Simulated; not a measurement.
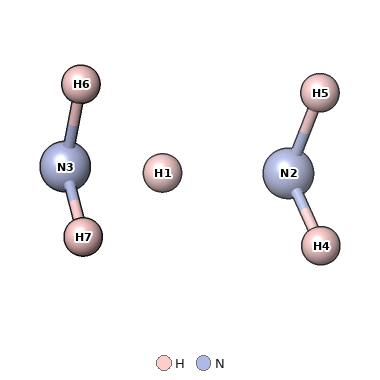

The system is the reacting system H₅N₂, spin multiplicity 2; the picture shows the reference structure. 
- First axis: distance H1–N3 (bond that forms). Second axis: distance H1–N2 (bond that breaks).
- Relaxed at each point: all other coordinates.
- The scan uses a 13 × 13 grid.
- Points are written as (first, second).
- Energies are in kcal/mol, from the lowest grid point.
- Energies and slopes of some neighbouring points disagree (a jump in structure or state, or too coarse a mesh). In part of the range the unrestricted reference is strongly spin-contaminated.
- Computed with UKS r2SCAN-D4/def2-SVP.

Its coordinates:

```xyz
7

H    -0.6014    0.3126   -0.0389
N    -0.1228    0.2728   -1.2876
N    -0.4226    0.0106    1.2525
H     0.0735   -0.7225   -1.4575
H     0.8139    0.6925   -1.2207
H     0.4840    0.4327    1.4935
H    -0.2247   -0.9988    1.2587
```

Range: distance H1–N3 (bond that forms) from 0.918 to 2.418 Å; distance H1–N2 (bond that breaks) from 0.918 to 2.718 Å.

Question: What landscape does the calculation give?

Answer: The lowest grid point is at (2.112 Å, 0.999 Å). Some other grid points that lie below all their computed neighbours, which need not make them true minima: (1.078 Å, 1.836 Å) (0.41 kcal/mol higher); (0.985 Å, 2.174 Å) (0.5 kcal/mol higher). The energy also falls towards the edge at (0.985 Å, 2.718 Å) (0.39 kcal/mol above the lowest), where a further well may lie outside the range. The highest grid point, (0.918 Å, 0.918 Å), lies 114 kcal/mol above the lowest.

| second ↓, first → | 0.918 | 0.985 | 1.078 | 1.183 | 1.298 | 1.420 | 1.549 | 1.683 | 1.822 | 1.965 | 2.112 | 2.263 | 2.418 |
| --- | --- | --- | --- | --- | --- | --- | --- | --- | --- | --- | --- | --- | --- |
| 2.718 | 6 | 0 | 2 | 10 | 22 | 37 | 53 | 66 | 78 | 87 | 93 | 97 | 100 |
| 2.532 | 7 | 1 | 2 | 9 | 22 | 37 | 52 | 67 | 80 | 88 | 94 | 99 | 102 |
| 2.351 | 7 | 1 | 1 | 9 | 21 | 36 | 51 | 66 | 78 | 86 | 92 | 96 | 99 |
| 2.174 | 7 | 1 | 1 | 8 | 21 | 35 | 50 | 63 | 75 | 83 | 89 | 93 | 95 |
| 2.002 | 7 | 1 | 1 | 8 | 19 | 33 | 47 | 60 | 70 | 78 | 83 | 87 | 89 |
| 1.836 | 8 | 1 | 0 | 7 | 17 | 30 | 42 | 54 | 63 | 69 | 74 | 77 | 80 |
| 1.675 | 10 | 3 | 1 | 5 | 14 | 25 | 36 | 45 | 52 | 58 | 61 | 64 | 66 |
| 1.521 | 15 | 6 | 2 | 4 | 11 | 19 | 27 | 34 | 39 | 43 | 46 | 47 | 48 |
| 1.374 | 22 | 11 | 4 | 4 | 7 | 12 | 17 | 21 | 25 | 27 | 29 | 30 | 31 |
| 1.236 | 35 | 21 | 10 | 5 | 4 | 5 | 7 | 9 | 11 | 12 | 13 | 14 | 15 |
| 1.110 | 54 | 36 | 20 | 11 | 5 | 3 | 2 | 1 | 2 | 2 | 2 | 3 | 3 |
| 0.999 | 82 | 60 | 39 | 24 | 14 | 7 | 4 | 2 | 1 | 0 | 0 | 0 | 0 |
| 0.918 | 114 | 87 | 61 | 42 | 28 | 19 | 14 | 10 | 8 | 7 | 7 | 7 | 7 |

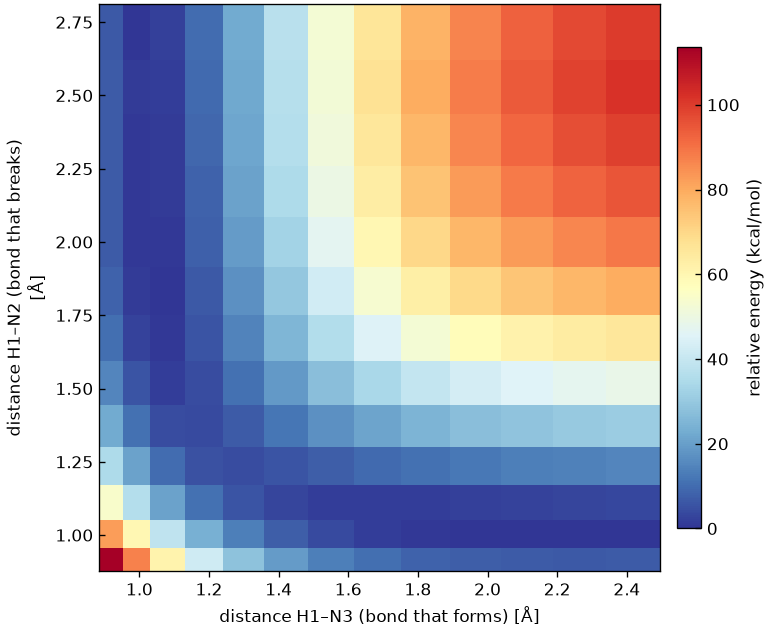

The picture shows one coloured cell a grid point.

Time for the 169 points that were run: 16 min on 1 thread of AMD EPYC 9R45 96-Core Processor (Zen 5), with other jobs on the host.
